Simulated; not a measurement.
**Energy of TaO₂ along a strain of the cell**

System: TaO₂ (slab, 3 atoms in the cell).
Method: DFT PBE+D3(BJ), scalar-relativistic, plane waves, PAW, PAW set soft_1, no spin polarisation.

The 7 runs differ only in the geometry, by a strain of the cell at fixed fractional positions. Against run 4, the strain is εxx = η and εyy = η.

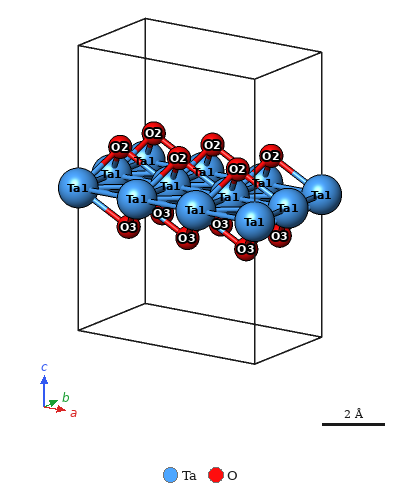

Figure 1. The structure of run 4 (ball-and-stick view of the 3 × 2 repeat of the cell, with the vacuum cut short, seen slightly off an axis; atoms are numbered from 1 in the order of the input). An atom can appear more than once, as a periodic image.

## Input of run 4
```yaml
crystal:
  lattice:
    - [3.028, 0.0, 0.0]
    - [-1.514, 2.6223249227, 0.0]
    - [0.0, 0.0, 32.0]
  atoms:
    - { symbol: Ta, position: [0.0, 0.0, 0.5] }
    - { symbol: O, position: [0.3333333333, 0.6666666667, 0.53671875] }
    - { symbol: O, position: [0.6666666667, 0.3333333333, 0.46328125] }
  periodic: [true, true, false]
basis:
  ecutwfc: 420
kpoints:
  mp_grid: { grid: [15, 15, 1] }
hamiltonian:
  xc: pbe
  pseudopotentials: { kind: paw, paw: { folder: soft_1 } }
  dispersion: d3bj
scf:
  occupations: { method: gaussian, width: 0.1 }
output:
  forces: true
  stress: true
  eigenvalues: true
```

Command:
```bash
dft run input.yaml --threads 1 --pin off --max-ram 3072MiB --backend cpu --events-out ev --progress --plain --runs-dir out
```

Lattice vectors (Å) and fractional positions of run 4:
```
   3.028000    0.000000    0.000000
  -1.514000    2.622325    0.000000
   0.000000    0.000000   32.000000
Ta  0.000000  0.000000  0.500000
O   0.333333  0.666667  0.536719
O   0.666667  0.333333  0.463281
```

Run 5 differs from it as follows:
```diff
-    - [3.028, 0.0, 0.0]
-    - [-1.514, 2.6223249227, 0.0]
+    - [3.079, 0.0, 0.0]
+    - [-1.5395, 2.6664922183, 0.0]
```

## Results, with one run withheld

```tsv
run	strain parameter η (%)	free energy per atom, from the lowest run given (meV)
1	−4.9868	84.19
2	−3.3355	26.24
3	−1.6513	0.00
4	0.0000	2.54
5	1.6843	?
6	3.3355	78.99
7	5.0198	147.69
```

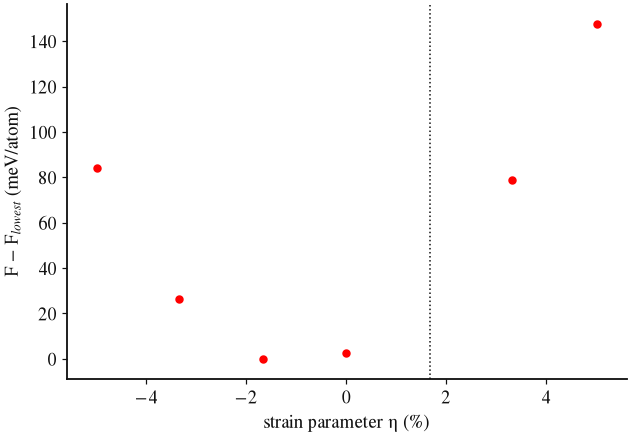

Figure 2. Free energy per atom of the runs given; the dotted line marks run 5.

What should run 5 give?

A cubic polynomial in the coordinate, fitted to the 6 runs given, misses them by at most 0.20 meV per atom. With x = η + 0.2697, it reads F = 0.19194 + 6.7959 x + 4.6332 x² − 0.12268 x³ (meV per atom). At run 5 it gives 30.25 meV per atom, and the run itself gives 30.29. The fit has its minimum at η = −0.9829 %.

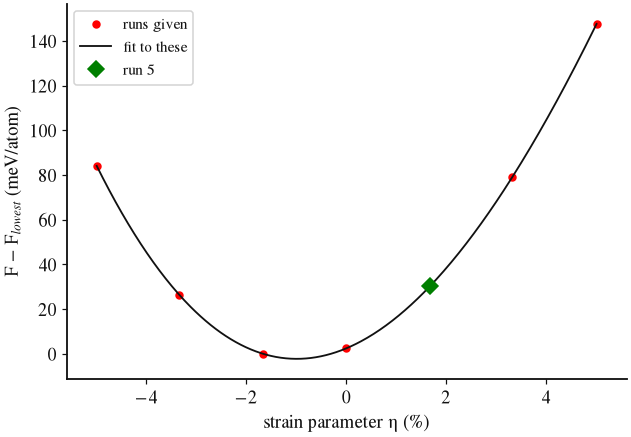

Figure 3. The fit and the withheld run.

## Output, shortened to warnings, some set-up lines, iterations and results (run 5)
```
Basis set: ecut = 420 eV, 5135 PW (Γ), exchange–correlation on 48×48×432 points (8 copies of the dense FFT grid, shifted against one another)
Symmetry: 12 space group operations
k-points: 27 of 225
Initial density: superposition of atomic densities (neutral atoms: chi_scale 0, normalization atom)
[...]
SCF iter   1: F=—  HF=-11073.600232 eV  |F-HF|=—  |Δ(HF+E_count)|=         —  Δρ=6.64e-2  dr2=1.34e1  ethr=3.10e-3  ⟨swp⟩=11.4  Hψ=3722  notcnv=0
SCF iter   2: F=—  HF=-11070.780058 eV  |F-HF|=—  |Δ(HF+E_count)|=    2.82e0  Δρ=3.17e-2  dr2=1.53e0  ethr=3.10e-3  ⟨swp⟩=5.6  Hψ=1841  notcnv=0  defer=6
SCF iter   3: F=—  HF=-11070.420929 eV  |F-HF|=—  |Δ(HF+E_count)|=   3.59e-1  Δρ=9.43e-3  dr2=2.21e-1  ethr=3.10e-3  ⟨swp⟩=4.1  Hψ=1311  notcnv=0  defer=4
SCF iter   4: F=—  HF=-11070.381483 eV  |F-HF|=—  |Δ(HF+E_count)|=   3.94e-2  Δρ=2.19e-3  dr2=1.10e-2  ethr=8.86e-4  ⟨swp⟩=3.7  Hψ=1092  notcnv=0  defer=4
SCF iter   5: F=—  HF=-11070.381557 eV  |F-HF|=—  |Δ(HF+E_count)|=   7.37e-5  Δρ=2.40e-4  dr2=7.96e-5  ethr=4.42e-5  ⟨swp⟩=3.3  Hψ=991  notcnv=0  defer=4
SCF iter   6: F=—  HF=-11070.381780 eV  |F-HF|=—  |Δ(HF+E_count)|=   2.24e-4  Δρ=6.40e-5  dr2=1.17e-5  ethr=3.19e-7  ⟨swp⟩=3.7  Hψ=1076  notcnv=0  defer=4
SCF iter   7: F=—  HF=-11070.381786 eV  |F-HF|=—  |Δ(HF+E_count)|=   5.50e-6  Δρ=1.42e-5  dr2=3.29e-7  ethr=4.69e-8  ⟨swp⟩=3.5  Hψ=997  notcnv=0  defer=4
SCF iter   8: F=-11070.381787 eV  HF=-11070.381787 eV  |F-HF|=9.35e-8  |Δ(HF+E_count)|=   1.56e-6  Δρ=2.43e-6  dr2=1.98e-8  ethr=4.00e-10  ⟨swp⟩=15.6  Hψ=3568  notcnv=0
SCF 1 converged in 8 iterations: F = -11070.381787 eV  dr2 = 1.98e-8
SCF converged after 8 iterations
Free energy (F): -11070.381787 eV
Harris-Foulkes:  -11070.381787 eV  (|F-HF|=9.35e-8)
Internal energy: -11070.373863 eV  (E = F + TS)
E sigma→0 (E₀):  -11070.377825 eV
Entropy (-TS):   -0.007925 eV (-2.642 meV/atom)
Fermi energy:    -5.472266 eV
--- Per-component energies (eV) ---
  E_band       = -640.808927
  E_kinetic    = 721.707517
  E_local      = -48933.719841  (includes V_loc(G=0)·N_el)
  E_nonlocal   = 93.497891
  E_hartree    = 24039.301066
  E_xc         = -461.930896
  E_vxc        = -412.988959  (∫ρ·V_xc dr)
  E_paw        = -8628.725540  (= ΣΔE_a)
  E_vpaw       = -187.918898  (= ΣTr[D̂ρ^β])
  E_aug_tail   = 0.001515  (compensation charges beyond the density's cutoff)
  E_ewald      = 22099.886775
  E_disp       = -0.392349  (pairwise vdW)
  E_smearing   = -0.007925  (= −TS)
  E_closure    = 0.000000  (closes the sum)
  Σ components = -11070.381787   (vs F -11070.381787, Δ=0.00e0)
--- Forces (eV/Å), atoms counted from 1 ---
  atom   1  Ta    -0.00000000     0.00000000     0.00000000
  atom   2  O      0.00000000    -0.00000000    -1.34382761
  atom   3  O     -0.00000000     0.00000000     1.34382761
  max |Σ_I F_I| component: 9.25e-18 eV/Å
--- 2D stress c σ (N/m, compression-positive) ---
       -6.951428       0.000000       0.000000
        0.000000      -6.951428       0.000000
        0.000000       0.000000       0.000000
  P = ½ c Tr σ = -6.9514 N/m
```

Notes: Spin–orbit coupling is left out, which matters for Ta. The cell holds an odd number of electrons but the run has no spin polarisation, so a band is left half filled.

Run times: 7 timed runs behind this (PBE+D3(BJ) single point; inputs of 3 atoms) took 4.8 to 6.1 s of wall time each (median 5.3 s), on one thread of Intel Xeon Platinum 8488C (Sapphire Rapids). The hosts were shared with other jobs. The program was a development build.
